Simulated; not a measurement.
```cif
data_structure
_symmetry_space_group_name_H-M 'P 1'
_symmetry_Int_Tables_number 1
_cell_length_a 3.3360
_cell_length_b 3.3360
_cell_length_c 3.3360
_cell_angle_alpha 90.000
_cell_angle_beta 90.000
_cell_angle_gamma 90.000
_cell_volume 37.13
loop_
_atom_site_label
_atom_site_type_symbol
_atom_site_fract_x
_atom_site_fract_y
_atom_site_fract_z
_atom_site_occupancy
Zr1 Zr 0.00000 0.00000 0.00000 1
Zn1 Zn 0.50000 0.50000 0.50000 1
```

Space group Pm-3m; started from the CsCl prototype; computed pressure about −4 GPa in this cell.

These are results of DFT PBEsol, scalar-relativistic, plane waves, PAW, not measurements.

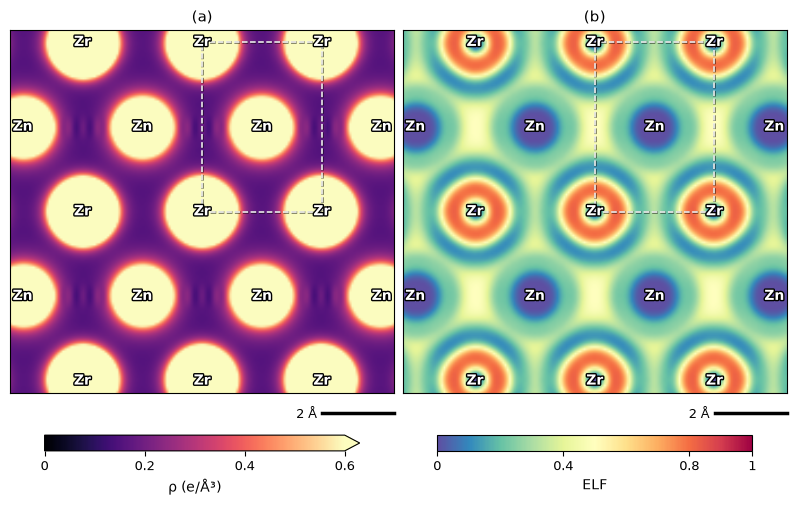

ZrZn. (a) valence pseudo-density; (b) electron localisation function on the (011) plane of the conventional cell.

In a PAW calculation such maps are meaningful between the atoms, not at the nuclei.

Read the bonding off the picture.

Answer. The plane passes through Zr and Zn nuclei.
Zr–Zn (2.89 Å): the density is about 0.2 e/Å³ at the midpoint; the ELF is about 0.20 at the midpoint (no localised pair shows between them).
Between the atoms the lowest density in this plane is 0.14 e/Å³.
The features right at Zr lie inside the PAW spheres, where the map follows smoothed inner orbitals and isn't to be read closely.

Cost: the PBEsol single point behind this (2 atoms in its input) took 2.3 s of wall time on 4 threads of Arm Neoverse V1, with a peak memory of 0.38 GiB. Launch command: `dft run input.yaml --threads 4 --pin off --max-ram 9216MiB --backend cpu --events-out ev --progress --plain --runs-dir out`. The host was shared, so the time is rough. The program was a development build.
